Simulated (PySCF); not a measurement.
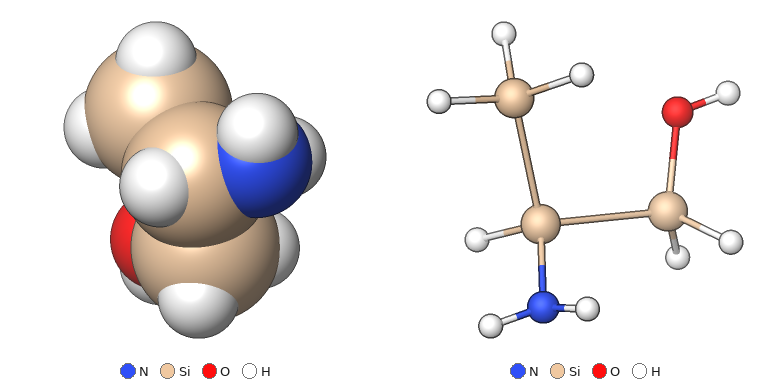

Figure drawn from computed geometries.

The same structure drawn twice, from different directions.

Description:

The molecule is H9NOSi3. Its SMILES string is `N[Si@@H]([SiH3])[SiH2]O`. It has no ring. Among its groups: Si–H bond, Si–O bond, Si–N bond. This geometry has C1 symmetry. Coordination, clear cases only: 3 Si tetrahedral; 1 O bent.

Cost: the PBE0-D3(BJ)/def2-SVP geometry optimisation behind this (14 atoms in its input) took 79 s on one thread of Arm Neoverse V2, with a peak memory of 0.53 GiB. The host was shared with other jobs, which can slow a run.
